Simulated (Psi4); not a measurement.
**RbF (SMILES [F][Rb]) at HF/def2-TZVPD (core potential, ints tolerance 1e-12, sweep point 6)**

Aim: the vertical singlet–triplet gap of RbF at HF/def2-TZVPD (core potential, ints tolerance 1e-12, sweep point 6), from 2 runs. 

The results are computed with Psi4 1.11.

4 further runs of the same task are left out: 4 set aside as unsound or not needed.

## Step 1: The system as given

RbF: 2 atoms, total charge 0, spin state singlet. As SMILES, `[F][Rb]`. The shape is that of a PBE0-D4/def2-TZVP optimisation.

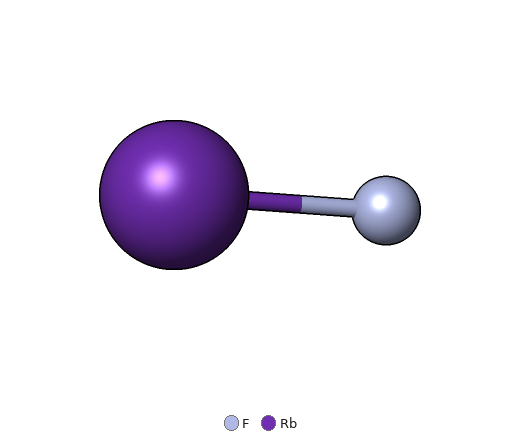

Viewed from a chosen angle; fluorine light blue, rubidium purple.

## Step 2: The energy at HF/def2-TZVPD (core potential, ints tolerance 1e-12, sweep point 6)

File input.inp:

```
memory 1600 mb

molecule {
  F      0.000000     0.000000    -0.070970
  Rb     0.000000     0.000000     2.268560
  symmetry c1
}

set {
  basis def2-TZVPD
  puream true
  scf_type direct
  ints_tolerance 1e-12
  maxiter 60
}

energy_value, wavefunction = energy('hf', return_wfn=True)
```

Command:

```
$ psi4 -n 1 input.inp input.out
```

input.out:

```text
[...]
    !!!  WARNING: ECP capability is in beta. Please check occupations closely.  !!!
[...]
  Running in c1 symmetry.
[...]
  Nuclear repulsion =   18.321352606835564
[...]
  Multiplicity = 1
[...]
  Nalpha       = 9
  Nbeta        = 9
[...]
    Number of basis functions: 73
[...]
   @DF-RHF iter   1:  -123.21099849093788   -1.06196e+00   7.30488e-03 DIIS/ADIIS
[...]
   @RHF iter  10:  -123.32236141174462   -2.75853e-09   4.21135e-07 DIIS
[...]
    Orbital Energies [Eh]
    ---------------------
    Doubly Occupied:
       1A    -26.043859     2A     -1.550573     3A     -1.305665
       4A     -0.787786     5A     -0.787786     6A     -0.776641
       7A     -0.407433     8A     -0.405469     9A     -0.405469
[...]
  @RHF Final Energy:  -123.32236141174462
   => Energetics <=
    Nuclear Repulsion Energy =             18.3213526068355641
    One-Electron Energy =                -218.3461274077289147
    Two-Electron Energy =                  76.7024133891487168
    Total Energy =                       -123.3223614117446232
[...]
 Multipole Moments:
 ------------------------------------------------------------------------------------
     Multipole            Electronic (a.u.)      Nuclear  (a.u.)        Total (a.u.)
 ------------------------------------------------------------------------------------
 L = 1.  Multiply by 2.5417464519 to convert [e a0] to [Debye]
 Dipole X            :          0.0000000            0.0000000            0.0000000
 Dipole Y            :         -0.0000000            0.0000000           -0.0000000
 Dipole Z            :         28.9441830          -25.2397745            3.7044085
 Magnitude           :                                                    3.7044085
[...]
```

Run time: 3.3 s. Hardware: 1 thread of Intel Xeon at 2.70GHz, shared host; peak memory 0.2 GiB.

## Step 3: The triplet

File input.dat:

```
memory 1.6 GB

molecule mol {
  0 3
  F      0.000000     0.000000    -0.070970
  Rb     0.000000     0.000000     2.268560
  symmetry c1
}

set reference uhf
set puream true
set scf_type direct
set ints_tolerance 1e-12
set maxiter 100

result = energy('hf/def2-TZVPD')
print_variables()
```

Command:

```
$ psi4 -n 1 input.dat output.dat
```

output.dat:

```text
[...]
    !!!  WARNING: ECP capability is in beta. Please check occupations closely.  !!!
[...]
  Running in c1 symmetry.
[...]
  Nuclear repulsion =   18.321352606835564
[...]
  Multiplicity = 3
[...]
  Nalpha       = 10
  Nbeta        = 8
[...]
    Number of basis functions: 73
[...]
   @DF-UHF iter   1:  -123.13009371902352   -9.81058e-01   3.23644e-03 DIIS/ADIIS
[...]
   @UHF iter  11:  -123.18801754986106   -4.47902e-08   6.64887e-07 DIIS
[...]
   @S^2 Observed:                2.004446680E+00
[...]
    Orbital Energies [Eh]
    ---------------------
    Alpha Occupied:
       1A    -26.472249     2A     -1.747777     3A     -1.587224
       4A     -0.947021     5A     -0.823966     6A     -0.823966
       7A     -0.792276     8A     -0.792276     9A     -0.791994
      10A     -0.133736
    Alpha Virtual:
      11A      0.014238    12A      0.014238    13A      0.018132
      14A      0.035262    15A      0.036517    16A      0.036517
      17A      0.036693    18A      0.036693    19A      0.059851
      20A      0.109997    21A      0.109997    22A      0.110382
      23A      0.120482    24A      0.120482    25A      0.129143
[...]
  @UHF Final Energy:  -123.18801754986106
   => Energetics <=
    Nuclear Repulsion Energy =             18.3213526068355641
    One-Electron Energy =                -214.6103613915498158
    Two-Electron Energy =                  73.1009912348531827
    Total Energy =                       -123.1880175498610583
  UHF NO Occupations:
  HONO-2 :    8  A 1.9986386
  HONO-1 :    9  A 1.0000000
[...]
 Multipole Moments:
 ------------------------------------------------------------------------------------
     Multipole            Electronic (a.u.)      Nuclear  (a.u.)        Total (a.u.)
 ------------------------------------------------------------------------------------
 L = 1.  Multiply by 2.5417464519 to convert [e a0] to [Debye]
 Dipole X            :          0.0000001            0.0000000            0.0000001
 Dipole Y            :         -0.0000000            0.0000000           -0.0000000
 Dipole Z            :         24.2254924          -25.2397745           -1.0142820
 Magnitude           :                                                    1.0142820
[...]
```

It took 3.3 s on 1 thread of Intel Xeon at 2.70GHz, shared host; peak memory 0.2 GiB.

## Step 4: Outcome

At HF/def2-TZVPD (core potential, ints tolerance 1e-12, sweep point 6):

| quantity | value |
| --- | --- |
| singlet: total energy | -123.32236 Eh |
| singlet: dipole moment | 9.42 D |
| singlet: HOMO energy | -11.03 eV |
| singlet: LUMO energy | -0.14 eV |
| singlet: HOMO–LUMO gap | 10.89 eV |
| triplet: total energy | -123.18802 Eh |
| triplet: dipole moment | 2.58 D |
| triplet: HOMO energy (highest over α and β) | -3.64 eV |
| triplet: LUMO energy (lowest over α and β) | -0.54 eV |
| triplet: ⟨S²⟩ | 2.004 |
| vertical energy of the triplet above the singlet | 3.656 eV |

What this shows: At this shape the triplet lies 3.66 eV (84 kcal/mol) above the singlet.
